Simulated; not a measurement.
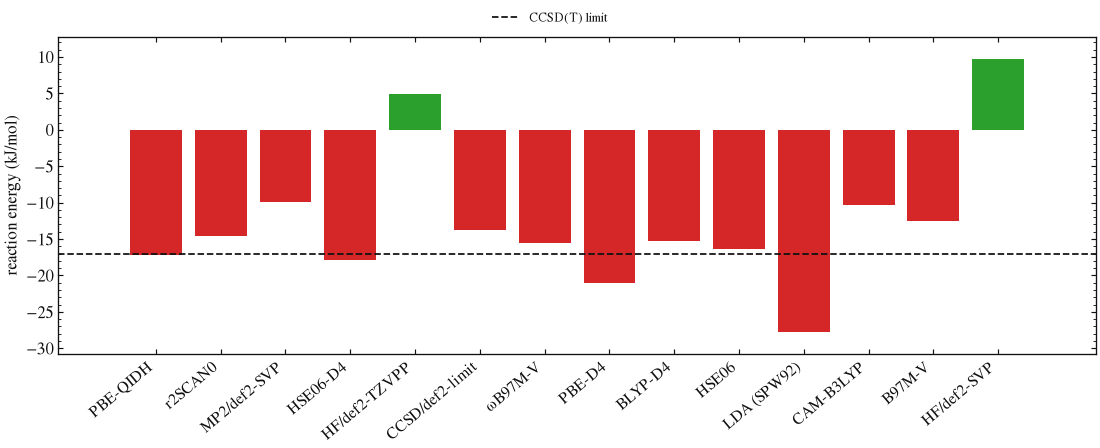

Electronic reaction energy of B₂SiH₆O (BO[SiH2]B) + CH₇GeN (C[NH][GeH3]) → CH₈BGeN (B[N](C)[GeH3]) + BSiH₅O (B[SiH2]O) (SMILES in brackets) at several levels (functionals in def2-TZVPP unless a basis is named), isolated molecules at PBE0-D4 triple-zeta geometries, minima by their frequencies, no zero-point or thermal terms. The line is frozen-core CCSD(T) at the basis limit (MP2 extrapolated from triple and quadruple zeta, plus CCSD(T) less MP2 in a smaller set). PBE-QIDH holds a correlation term that converges slowly with the basis, so part of the distance to the limit is basis error. No dispersion term is added to PBE-QIDH, r2SCAN0, HSE06 and CAM-B3LYP. The distance of MP2/def2-SVP and HF/def2-SVP to the limit includes basis error.

> What do zero-point energy and temperature add?

Zero-point change 0.5 kJ/mol; at 298.15 K and 1 bar the CCSD(T) limit plus thermal terms gives an enthalpy of reaction of −17.3 and a free energy of −14.2 kJ/mol (harmonic PBE0-D4 modes, ideal gas).

> Which level comes closest to the line (CCSD(T) limit), and which misses most?

Closest PBE-QIDH (−17.1 kJ/mol), against −17.1 kJ/mol; farthest HF/def2-SVP (9.8 kJ/mol).

Caveats: no scalar relativity up to krypton; outer-core shells are correlated without core-valence functions, which makes the correlated values less sure; one conformer of each flexible molecule.
